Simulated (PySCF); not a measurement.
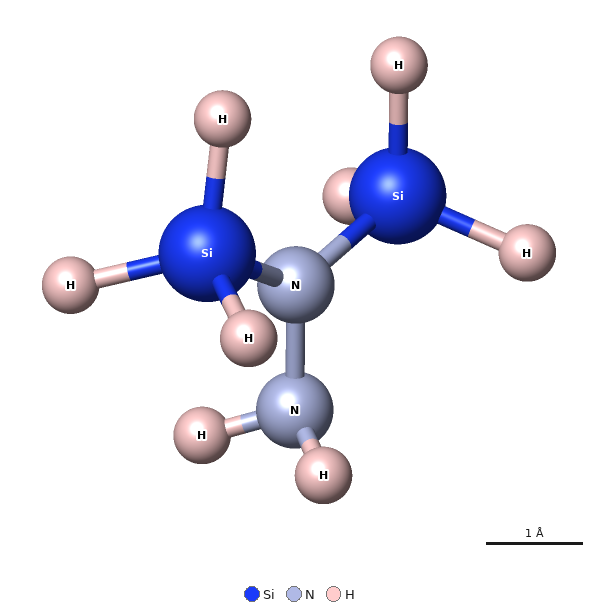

The input geometry (ball-and-stick view, seen at a tilt).

**Si2N2H8: geometry relaxation**

Si2N2H8, SMILES NN([SiH3])[SiH3], computed with PBE0-D3(BJ)/def2-SVP geometry optimisation, gas phase (PySCF 2.14.0).

### Input
```
{"job": {"xc": "PBE0", "basis": "def2-SVP", "d3": "d3bj", "grid": 2, "kind": "geom", "shake": 0.01}, "charge": 0, "multiplicity": 1}
Si    -0.818723     1.390179     0.072255
N     -0.033006    -0.116596    -0.014336
Si     1.618060    -0.613483    -0.089173
N     -0.811670    -1.292718    -0.006354
H      0.191326     2.430021     0.019488
H     -1.770937     1.498034    -1.073152
H     -1.624248     1.447016     1.306054
H      1.837214    -1.403284    -1.299148
H      2.425221     0.624331    -0.085986
H      1.919000    -1.419592     1.118901
H     -1.414586    -1.309105     0.855704
H     -1.479159    -1.262387    -0.787254
```

The first line tells a small driver script what to run in PySCF; the rest is the geometry in Å.

Run as:
```bash
OMP_NUM_THREADS=1 python <driver script> task.json out
```

### Output
```
step   0  E = -692.64053014  max force = 0.028629
step   1  E = -692.64496317  max force = 0.009343
step   2  E = -692.64525273  max force = 0.001635
step   3  E = -692.64528728  max force = 0.001001
step   4  E = -692.64529932  max force = 0.000548
step   5  E = -692.64530206  max force = 0.000345
optimisation converged
```

### Trajectory as extended XYZ (Å, eV, eV/Å), 6 frames, from step=0 to step=5
```
12
Properties=species:S:1:pos:R:3:forces:R:3 step=0 energy=-18847.70884
Si   -0.8187    1.3902    0.0723   -0.6754   0.1852  -0.2870
N    -0.0330   -0.1166   -0.0143    0.3676  -0.5180  -0.0715
Si    1.6181   -0.6135   -0.0892    0.0098   0.1399   0.4537
N    -0.8117   -1.2927   -0.0063   -1.4722  -0.2972   0.7743
H     0.1913    2.4300    0.0195    0.4777   0.6591   0.0118
H    -1.7709    1.4980   -1.0732   -0.1239   0.1423  -0.0830
H    -1.6242    1.4470    1.3060   -0.2707   0.1598   0.4010
H     1.8372   -1.4033   -1.2992    0.2563  -0.3291  -0.4821
H     2.4252    0.6243   -0.0860    0.3113   0.2260  -0.0547
H     1.9190   -1.4196    1.1189    0.2279  -0.1704   0.1050
H    -1.4146   -1.3091    0.8557    0.7114  -0.0842  -0.8218
H    -1.4792   -1.2624   -0.7873    0.1802  -0.1134   0.0544
12
Properties=species:S:1:pos:R:3:forces:R:3 step=1 energy=-18847.82947
Si   -0.8117    1.3777    0.0348   -0.1558   0.2172   0.0799
N    -0.0668   -0.1934   -0.0239   -0.0817  -0.1895   0.0539
Si    1.6113   -0.6739   -0.0756    0.1786  -0.0895  -0.0750
N    -0.9343   -1.3278    0.0294    0.4804   0.1098  -0.4272
H     0.2274    2.4468   -0.0064    0.0418  -0.0455  -0.0233
H    -1.7693    1.5514   -1.1069    0.0310  -0.0251  -0.0006
H    -1.6239    1.5262    1.2913    0.0338  -0.0325  -0.0481
H     1.9245   -1.4750   -1.3027   -0.0577   0.0298   0.0394
H     2.4392    0.5754   -0.1002   -0.0859  -0.0251   0.0209
H     2.0031   -1.5004    1.1108   -0.0662   0.0564  -0.0134
H    -1.4922   -1.2985    0.8698   -0.2821   0.0056   0.4468
H    -1.5671   -1.3194   -0.7695   -0.0364  -0.0117  -0.0532
12
Properties=species:S:1:pos:R:3:forces:R:3 step=2 energy=-18847.83735
Si   -0.8119    1.3826    0.0386   -0.0265   0.0732   0.0118
N    -0.0679   -0.1928   -0.0224   -0.0841  -0.0491   0.0343
Si    1.6096   -0.6725   -0.0786    0.0516  -0.0310  -0.0301
N    -0.9247   -1.3303    0.0247    0.0521   0.0405   0.0480
H     0.2434    2.4351   -0.0072    0.0122  -0.0151  -0.0094
H    -1.7618    1.5546   -1.1081    0.0024  -0.0014  -0.0033
H    -1.6215    1.5302    1.2927    0.0021  -0.0102  -0.0066
H     1.9127   -1.4735   -1.3043   -0.0148   0.0002   0.0049
H     2.4208    0.5830   -0.1008   -0.0006   0.0067   0.0061
H     1.9889   -1.4896    1.1138   -0.0068   0.0057   0.0108
H    -1.4885   -1.3124    0.8779    0.0310  -0.0139  -0.0823
H    -1.5586   -1.3255   -0.7754   -0.0187  -0.0055   0.0159
12
Properties=species:S:1:pos:R:3:forces:R:3 step=3 energy=-18847.83829
Si   -0.8128    1.3862    0.0403    0.0074   0.0088  -0.0048
N    -0.0705   -0.1920   -0.0200   -0.0515   0.0022   0.0247
Si    1.6082   -0.6709   -0.0788    0.0042  -0.0081  -0.0083
N    -0.9203   -1.3327    0.0225    0.0178   0.0028   0.0070
H     0.2505    2.4304   -0.0078    0.0017  -0.0042  -0.0027
H    -1.7599    1.5596   -1.1083   -0.0020   0.0035  -0.0004
H    -1.6220    1.5348    1.2936   -0.0043   0.0009   0.0010
H     1.9053   -1.4747   -1.3033   -0.0018  -0.0034  -0.0008
H     2.4173    0.5859   -0.1027    0.0094   0.0017   0.0012
H     1.9856   -1.4841    1.1169    0.0052  -0.0002   0.0051
H    -1.4843   -1.3245    0.8744    0.0174  -0.0028  -0.0269
H    -1.5567   -1.3294   -0.7758   -0.0036  -0.0011   0.0051
12
Properties=species:S:1:pos:R:3:forces:R:3 step=4 energy=-18847.83862
Si   -0.8143    1.3892    0.0419    0.0135  -0.0193  -0.0082
N    -0.0733   -0.1905   -0.0170   -0.0059   0.0282   0.0131
Si    1.6064   -0.6697   -0.0782   -0.0131   0.0025   0.0006
N    -0.9163   -1.3349    0.0198   -0.0048  -0.0159  -0.0118
H     0.2540    2.4280   -0.0071   -0.0014   0.0014   0.0017
H    -1.7591    1.5649   -1.1085   -0.0015   0.0021   0.0008
H    -1.6251    1.5405    1.2937   -0.0023   0.0037   0.0009
H     1.8982   -1.4769   -1.3016    0.0015  -0.0014  -0.0011
H     2.4181    0.5859   -0.1054    0.0050  -0.0021  -0.0007
H     1.9855   -1.4802    1.1191    0.0039   0.0003  -0.0004
H    -1.4795   -1.3355    0.8714    0.0021  -0.0005   0.0054
H    -1.5542   -1.3319   -0.7772    0.0030   0.0010  -0.0004
12
Properties=species:S:1:pos:R:3:forces:R:3 step=5 energy=-18847.83869
Si   -0.8148    1.3900    0.0425    0.0049  -0.0138  -0.0054
N    -0.0744   -0.1897   -0.0150    0.0046   0.0178   0.0090
Si    1.6054   -0.6690   -0.0777   -0.0080   0.0005  -0.0006
N    -0.9149   -1.3361    0.0185   -0.0059  -0.0112  -0.0098
H     0.2547    2.4277   -0.0059   -0.0008   0.0013   0.0020
H    -1.7584    1.5668   -1.1087   -0.0005   0.0006   0.0002
H    -1.6272    1.5434    1.2933   -0.0004   0.0024   0.0003
H     1.8948   -1.4778   -1.3006    0.0010   0.0001  -0.0005
H     2.4192    0.5852   -0.1071    0.0010  -0.0010  -0.0005
H     1.9864   -1.4784    1.1198    0.0012   0.0003  -0.0005
H    -1.4775   -1.3410    0.8703    0.0001   0.0015   0.0064
H    -1.5529   -1.3325   -0.7784    0.0027   0.0015  -0.0007
```

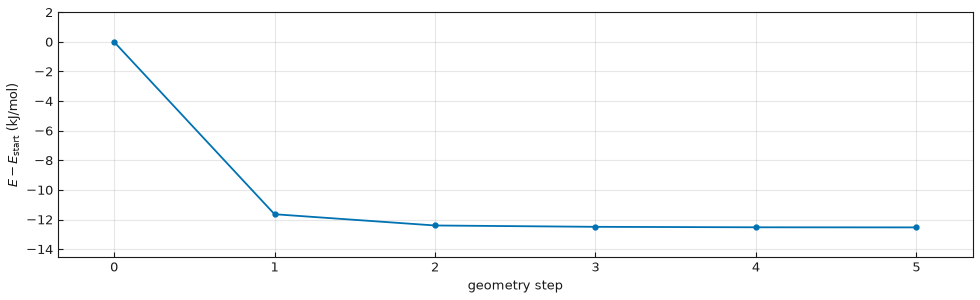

Progress of the relaxation, step by step (steps are counted from 0).

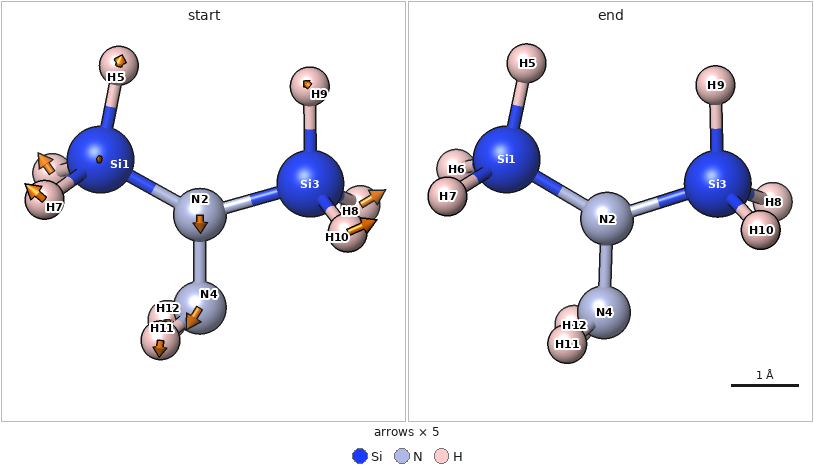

Before (left) and after (right) the relaxation, at one scale (ball-and-stick view, seen at a tilt). The orange arrows give the displacements, magnified 5 times. The atom that moves furthest after the best rigid fit is H10 (0.100 Å). Largest moves by element: H 0.100 Å, N 0.082 Å, Si 0.017 Å. Among the contacts that change: Si1–N2 1.702 → 1.746 Å, Si1–H5 1.451 → 1.491 Å, Si3–H8 1.461 → 1.494 Å, N4–H11 1.052 → 1.021 Å. Among the angles that change: Si3–N2–N4 106.8° → 110.4°, H11–N4–H12 104.5° → 107.9°, Si1–N2–Si3 134.3° → 131.1°. Over 5 geometry steps the energy falls by 12.5 kJ/mol. Largest force component: 1.5 eV/Å at the start, 0.018 eV/Å at the end. (Atoms are counted from 1 in the order of the input.)

### Key numbers

| quantity | value |
| --- | --- |
| outcome | converged |
| total energy | −692.645302 hartree |
| dipole moment | 1.47 D |
| point group | Cs |
| hardware | 1 CPU thread, shared host |
| wall time | 20 s |
| peak memory | 0.55 GiB |

Hardware used: one thread of Intel Xeon 6975P-C. The machine was shared with other jobs.
